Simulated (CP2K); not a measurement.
# GaH2O2F (SMILES [OH][Ga]([OH])[F]) at BLYP-D3(BJ)/DZVP-MOLOPT-SR-GTH (core potential)

Aim: the vertical ionisation energy of GaH2O2F at BLYP-D3(BJ)/DZVP-MOLOPT-SR-GTH (core potential), from 2 runs. 

The results are computed with CP2K 2026.2.

2 further runs of the same task are left out: 2 set aside as unsound or not needed.

### Step 1. Starting point

GaH2O2F: 6 atoms, total charge 0, spin state singlet. As SMILES, `[OH][Ga]([OH])[F]`. The coordinates come from a PBE0-D4/def2-TZVP relaxation. This is one conformer, not always the lowest.

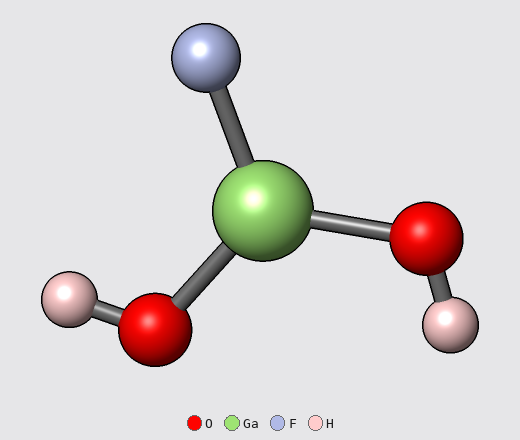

Viewed from a chosen angle; oxygen red, gallium green, fluorine light blue, hydrogen pink.

### Step 2. A single-point energy at BLYP-D3(BJ)/DZVP-MOLOPT-SR-GTH (core potential)

Contents of molecule.xyz:

```xyz
6

O     -0.297200     1.351000    -0.574800
Ga    -0.068200    -0.342400    -0.117600
O      0.794400    -0.842300     1.335300
F     -0.722600    -1.588800    -1.144800
H     -0.788800     1.459000    -1.392800
H      1.124200    -0.100400     1.848500
```

Contents of gas.inp:

```
&GLOBAL
    PROJECT gas
    RUN_TYPE ENERGY
    PRINT_LEVEL MEDIUM
&END GLOBAL

&FORCE_EVAL
    METHOD QS
    &DFT
        BASIS_SET_FILE_NAME BASIS_MOLOPT
        POTENTIAL_FILE_NAME GTH_POTENTIALS
        CHARGE 0
        MULTIPLICITY 1
        &QS
            METHOD GPW
            EPS_DEFAULT 1.0E-10
        &END QS
        &MGRID
            CUTOFF 400
            REL_CUTOFF 50
            NGRIDS 4
        &END MGRID
        &POISSON
            PERIODIC NONE
            POISSON_SOLVER MULTIPOLE
        &END POISSON
        &SCF
            SCF_GUESS ATOMIC
            EPS_SCF 1.0E-06
            MAX_SCF 80
            ADDED_MOS 5
            &DIAGONALIZATION
                ALGORITHM STANDARD
            &END DIAGONALIZATION
            &MIXING
                METHOD BROYDEN_MIXING
                ALPHA 0.3
                NBUFFER 8
            &END MIXING
        &END SCF
        &XC
            &XC_FUNCTIONAL BLYP
            &END XC_FUNCTIONAL
            &VDW_POTENTIAL
                POTENTIAL_TYPE PAIR_POTENTIAL
                &PAIR_POTENTIAL
                    TYPE DFTD3(BJ)
                    PARAMETER_FILE_NAME dftd3.dat
                    REFERENCE_FUNCTIONAL BLYP
                    R_CUTOFF 15
                &END PAIR_POTENTIAL
            &END VDW_POTENTIAL
        &END XC
        &PRINT
            &MOMENTS
                PERIODIC F
                REFERENCE COM
                MAX_MOMENT 1
            &END MOMENTS
            &MO ON
                ENERGIES T
                OCCUPATION_NUMBERS T
                NDIGITS 6
                &EACH
                    QS_SCF 0
                &END EACH
                ADD_LAST NUMERIC
            &END MO
            &HIRSHFELD OFF
            &END HIRSHFELD
        &END PRINT
    &END DFT
    &SUBSYS
        &CELL
            ABC [angstrom] 8.9 10 10.2
            PERIODIC NONE
        &END CELL
        &TOPOLOGY
            COORD_FILE_NAME molecule.xyz
            COORD_FILE_FORMAT XYZ
            &CENTER_COORDINATES
            &END CENTER_COORDINATES
        &END TOPOLOGY
        &KIND O
            BASIS_SET DZVP-MOLOPT-SR-GTH-q6
            POTENTIAL GTH-BLYP-q6
        &END KIND
        &KIND Ga
            BASIS_SET DZVP-MOLOPT-SR-GTH-q13
            POTENTIAL GTH-BLYP-q13
        &END KIND
        &KIND F
            BASIS_SET DZVP-MOLOPT-SR-GTH-q7
            POTENTIAL GTH-BLYP-q7
        &END KIND
        &KIND H
            BASIS_SET DZVP-MOLOPT-SR-GTH-q1
            POTENTIAL GTH-BLYP-q1
        &END KIND
    &END SUBSYS
&END FORCE_EVAL
```

Run with:

```
$ OMP_NUM_THREADS=1 cp2k.psmp -i gas.inp -o gas.out
```

Output:

```text
CP2K| version string:                                       CP2K version 2026.2
[...]
 GLOBAL| Method name                                                        CP2K
[...]
 GLOBAL| Run type                                                         ENERGY
[...]
 DFT| Spin restricted Kohn-Sham (RKS) calculation                            RKS
 DFT| Multiplicity                                                             1
[...]
 DFT| Charge                                                                   0
[...]
 FUNCTIONAL| BECKE88:
 FUNCTIONAL| LYP:
[...]
 QS| Method:                                                                 GPW
[...]
 QS| Density cutoff [a.u.]:                                                200.0
[...]
 QS| Relative density cutoff [a.u.]:                                        25.0
[...]
                             - Atoms:                                          6
[...]
                             - Spherical basis functions:                     74
[...]
 Number of electrons:                                                         34
[...]
     1 NoMix/Diag. 0.30E+00    1.3     1.58314877      -131.5810099687 -1.32E+02
[...]
    38 Broy./Diag. 0.30E+00    2.1     0.00000098      -131.9235061759  1.01E-05
  *** SCF run converged in    38 steps ***
[...]
  Overlap energy of the core charge distribution:               0.00000012578482
  Self energy of the core charge distribution:               -248.19428735394487
  Core Hamiltonian energy:                                     72.46178417003954
  Hartree energy:                                              66.39163313091751
  Exchange-correlation energy:                                -22.57691504148188
  Dispersion energy:                                           -0.00572120717769
  Total energy:                                              -131.92350617586257
[...]
                     Mulliken Population Analysis
 #  Atom  Element  Kind  Atomic population                           Net charge
       1     O        1          6.352151                             -0.352151
       2     Ga       2         12.199430                              0.800570
       3     O        1          6.338328                             -0.338328
       4     F        3          7.372864                             -0.372864
       5     H        4          0.866912                              0.133088
       6     H        4          0.870315                              0.129685
 # Total charge                             34.000000                 -0.000000
[...]
  Dipole moment [Debye]
    X=  0.1935842E+00 Y=  0.1935143E+01 Z=  0.2277438E+00  Total=      1.9580913
 ENERGY| Total FORCE_EVAL ( QS ) energy [hartree]           -131.923506175862570
[...]
```

Wall time 77 s (1 thread of Arm Neoverse N1, shared host); peak memory 1.3 GiB.

### Step 3. The doublet cation at the same level

molecule.xyz is that of step 2.

Contents of mol.inp:

```
&GLOBAL
  PROJECT mol
  RUN_TYPE ENERGY
  PRINT_LEVEL MEDIUM
&END GLOBAL
&FORCE_EVAL
  METHOD Quickstep
  &DFT
    BASIS_SET_FILE_NAME BASIS_MOLOPT
    POTENTIAL_FILE_NAME GTH_POTENTIALS
    CHARGE 1
    MULTIPLICITY 2
    UKS T
    &QS
      METHOD GPW
      EPS_DEFAULT 1.0E-10
    &END QS
    &MGRID
      CUTOFF 400
      REL_CUTOFF 50
      NGRIDS 4
    &END MGRID
    &POISSON
      PERIODIC NONE
      POISSON_SOLVER MULTIPOLE
    &END POISSON
    &SCF
      SCF_GUESS ATOMIC
      EPS_SCF 1.0E-06
      MAX_SCF 30
      &OT ON
        MINIMIZER DIIS
        PRECONDITIONER FULL_SINGLE_INVERSE
      &END OT
      &OUTER_SCF
        EPS_SCF 1.0E-06
        MAX_SCF 10
      &END OUTER_SCF
    &END SCF
    &XC
      &XC_FUNCTIONAL BLYP
      &END XC_FUNCTIONAL
      &VDW_POTENTIAL
        POTENTIAL_TYPE PAIR_POTENTIAL
        &PAIR_POTENTIAL
          TYPE DFTD3(BJ)
          PARAMETER_FILE_NAME dftd3.dat
          REFERENCE_FUNCTIONAL BLYP
          R_CUTOFF 15
        &END PAIR_POTENTIAL
      &END VDW_POTENTIAL
    &END XC
    &PRINT
      &MOMENTS
        PERIODIC F
        REFERENCE COM
        MAX_MOMENT 1
      &END MOMENTS
      &MO_CUBES
        NLUMO 1
        NHOMO -1
        WRITE_CUBE F
      &END MO_CUBES
      &HIRSHFELD OFF
      &END HIRSHFELD
    &END PRINT
  &END DFT
  &SUBSYS
    &CELL
      ABC [angstrom] 8.9 10 10.2
      PERIODIC NONE
    &END CELL
    &TOPOLOGY
      COORD_FILE_NAME molecule.xyz
      COORD_FILE_FORMAT XYZ
      &CENTER_COORDINATES
      &END CENTER_COORDINATES
    &END TOPOLOGY
    &KIND O
      BASIS_SET DZVP-MOLOPT-SR-GTH-q6
      POTENTIAL GTH-BLYP-q6
    &END KIND
    &KIND Ga
      BASIS_SET DZVP-MOLOPT-SR-GTH-q13
      POTENTIAL GTH-BLYP-q13
    &END KIND
    &KIND F
      BASIS_SET DZVP-MOLOPT-SR-GTH-q7
      POTENTIAL GTH-BLYP-q7
    &END KIND
    &KIND H
      BASIS_SET DZVP-MOLOPT-SR-GTH-q1
      POTENTIAL GTH-BLYP-q1
    &END KIND
  &END SUBSYS
&END FORCE_EVAL
```

Run with:

```
$ OMP_NUM_THREADS=1 cp2k.psmp mol.inp > mol.out
```

Output:

```text
CP2K| version string:                                       CP2K version 2026.2
[...]
 GLOBAL| Method name                                                        CP2K
[...]
 GLOBAL| Run type                                                         ENERGY
[...]
 DFT| Spin unrestricted (spin-polarized) Kohn-Sham calculation               UKS
 DFT| Multiplicity                                                             2
[...]
 DFT| Charge                                                                   1
[...]
 FUNCTIONAL| BECKE88:
 FUNCTIONAL| LYP:
[...]
 QS| Method:                                                                 GPW
[...]
 QS| Density cutoff [a.u.]:                                                200.0
[...]
 QS| Relative density cutoff [a.u.]:                                        25.0
[...]
                             - Atoms:                                          6
[...]
                             - Spherical basis functions:                     74
[...]
 Number of electrons:                                                         17
[...]
     1 OT DIIS     0.80E-01    2.5     0.11241710      -127.8833585408 -1.28E+02
[...]
    15 OT DIIS     0.80E-01    2.7     0.00000086      -131.5099425317 -1.16E-09
  *** SCF run converged in    15 steps ***
[...]
  Overlap energy of the core charge distribution:               0.00000012578482
  Self energy of the core charge distribution:               -248.19428735394487
  Core Hamiltonian energy:                                     72.09272110465461
  Hartree energy:                                              66.81189044224159
  Exchange-correlation energy:                                -22.21454564330260
  Dispersion energy:                                           -0.00572120717769
  Total energy:                                              -131.50994253174414
[...]
                     Mulliken Population Analysis
 #  Atom  Element  Kind  Atomic population (alpha,beta) Net charge  Spin moment
       1     O        1         3.308418     2.792166    -0.100584     0.516252
       2     Ga       2         5.965867     6.010717     1.023416    -0.044851
       3     O        1         3.293576     2.789323    -0.082899     0.504253
       4     F        3         3.650461     3.605716    -0.256177     0.044745
       5     H        4         0.388213     0.398104     0.213683    -0.009891
       6     H        4         0.393465     0.403975     0.202560    -0.010510
 # Total charge and spin       17.000000    16.000000     1.000000     1.000000
[...]
  Dipole moment [Debye]
    X=  0.9461442E+00 Y=  0.3883847E+01 Z=  0.1494529E+01  Total=      4.2676773
[...]
 HOMO - LUMO gap [eV] :    0.092476
 ENERGY| Total FORCE_EVAL ( QS ) energy [hartree]           -131.509942531744144
[...]
```

Wall time 4.9 min (1 thread of Arm Neoverse N1, shared host); peak memory 0.94 GiB.

### Step 4. Summary of results

At BLYP-D3(BJ)/DZVP-MOLOPT-SR-GTH (core potential):

| quantity | value |
| --- | --- |
| singlet GaH2O2F: total energy | -131.92351 Eh |
| singlet GaH2O2F: dipole moment | 1.96 D |
| singlet GaH2O2F: HOMO energy | -7.67 eV |
| singlet GaH2O2F: LUMO energy | -2.48 eV |
| singlet GaH2O2F: HOMO–LUMO gap | 5.19 eV |
| singlet GaH2O2F: dispersion energy | -15.02 kJ/mol |
| doublet cation: total energy | -131.50994 Eh |
| doublet cation: HOMO energy (highest over α and β) | -14.86 eV |
| doublet cation: LUMO energy (lowest over α and β) | -14.77 eV |
| doublet cation: dispersion energy | -15.02 kJ/mol |
| doublet cation: ⟨S²⟩ | 0.759 |
| vertical ionisation energy (to the doublet cation) | 11.254 eV |

What this shows: The vertical ionisation energy comes to 11.25 eV (1086 kJ/mol). −ε(HOMO) before ionisation, 7.67 eV, is 3.58 eV below this ionisation energy.
